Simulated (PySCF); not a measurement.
**Property calculation of CH₂P₂**

The run: property calculation of CH₂P₂, SMILES P#CP. Method and program: CCSD/6-31G, RHF (PySCF 2.14.0).

The geometry comes from this level: GFN2-xTB.

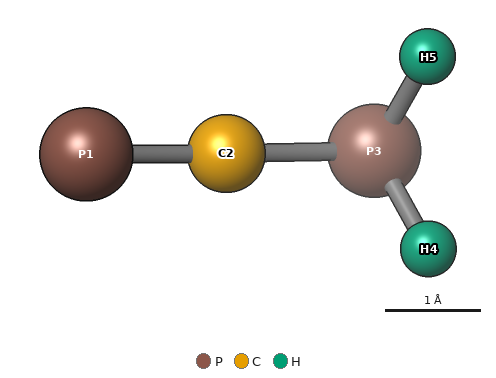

**Figure 1.** The input geometry (ball-and-stick view, seen at a tilt; atoms are numbered from 1 in the order of the input). Bond lengths as drawn: C–P 1.56 to 1.75 Å and H–P 1.40 Å.

### Input (run.py)
```python
import numpy
from pyscf import gto, scf, cc, lo

system = gto.M(
    atom='''
P     -0.348220    -2.884024     3.506330
C     -0.339017    -0.875472     1.344559
P     -0.652315     1.583647    -0.841684
H     -0.593109     0.047546    -2.996936
H      1.932680     2.128304    -1.012270
''',
    unit='bohr',
    verbose=3,
    max_memory=1860,
    basis='6-31g',
)

mf = scf.RHF(system)
mf.kernel()

mycc = cc.CCSD(mf, frozen=11)
mycc.kernel()
energy = mycc.e_tot
print('E(%s) = %.9f' % ('CCSD', energy))
dip = mf.dip_moment()
pop, q = mf.mulliken_pop()
quad = mf.quad_moment()
occ = mf.mo_coeff[:, mf.mo_occ > 0]
iaos = lo.vec_lowdin(lo.iao.iao(system, occ), mf.get_ovlp())
c = iaos.T @ mf.get_ovlp() @ occ
pop_iao, q_iao = scf.hf.mulliken_pop(lo.iao.reference_mol(system), (c * mf.mo_occ[mf.mo_occ > 0]) @ c.T, numpy.eye(c.shape[0]), verbose=0)
print('IAO charges', numpy.round(q_iao, 4))
dm_corr = mycc.make_rdm1(ao_repr=True)
dip_corr = mf.dip_moment(system, dm_corr)
```

Hardware: 1 thread of Intel Xeon (Granite Rapids), 12 GiB of memory available, shared host.

Launch command:
```bash
OMP_NUM_THREADS=1 python run.py
```

### What the program printed
```
converged SCF energy = -720.303850443583
E(CCSD) = -720.546583740163  E_corr = -0.2427332965798224
E(CCSD) = -720.546583740
Dipole moment(X, Y, Z, Debye):  0.62406,  0.20341, -0.99678
 ** Mulliken pop  **
pop of  0 P 1s            1.99976
pop of  0 P 2s            1.99916
pop of  0 P 3s            1.21953
pop of  0 P 4s            0.63283
pop of  0 P 2px           1.99225
pop of  0 P 2py           1.99290
pop of  0 P 2pz           1.99281
pop of  0 P 3px           0.64379
pop of  0 P 3py           0.72260
pop of  0 P 3pz           0.71538
pop of  0 P 4px           0.34061
pop of  0 P 4py           0.22109
pop of  0 P 4pz           0.20634
pop of  1 C 1s            1.99819
pop of  1 C 2s            0.70655
pop of  1 C 3s            0.78778
pop of  1 C 2px           0.50228
pop of  1 C 2py           0.65457
pop of  1 C 2pz           0.66492
pop of  1 C 3px           0.55962
pop of  1 C 3py           0.45505
pop of  1 C 3pz           0.42693
pop of  2 P 1s            1.99974
pop of  2 P 2s            1.99873
pop of  2 P 3s            1.20084
pop of  2 P 4s            0.47373
pop of  2 P 2px           1.99342
pop of  2 P 2py           1.99296
pop of  2 P 2pz           1.99222
pop of  2 P 3px           0.85528
pop of  2 P 3py           0.80569
pop of  2 P 3pz           0.67548
pop of  2 P 4px           0.28874
pop of  2 P 4py           0.21997
pop of  2 P 4pz           0.03166
pop of  3 H 1s            0.51463
pop of  3 H 2s            0.50369
pop of  4 H 1s            0.51464
pop of  4 H 2s            0.50362
 ** Mulliken atomic charges  **
charge of    0P =      0.32095
charge of    1C =     -0.75590
charge of    2P =      0.47153
charge of    3H =     -0.01832
charge of    4H =     -0.01826
Traceless quadrupole moment (Debye*A):

IAO charges [ 0.2358 -0.5195  0.3059 -0.0112 -0.0111]
Dipole moment(X, Y, Z, Debye):  0.68633,  0.12023, -0.99342
```

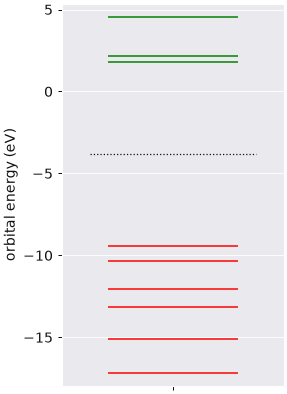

**Figure 2.** Orbital energies near the frontier (SCF reference); the dotted line parts filled from empty levels, and levels within 0.02 eV of each other stand side by side. Highest filled −9.40 eV, lowest empty 1.81 eV, 11.21 eV apart.

### Summary

```csv
quantity,value
outcome,converged
total energy,−720.546584 hartree
SCF energy,−720.303850 hartree
correlation energy,−0.242733 hartree
basis functions,39
T1 diagnostic,0.014
HOMO of the SCF reference,−9.40 eV
LUMO of the SCF reference,1.81 eV
wall time,0.91 s
peak memory,0.13 GiB
```
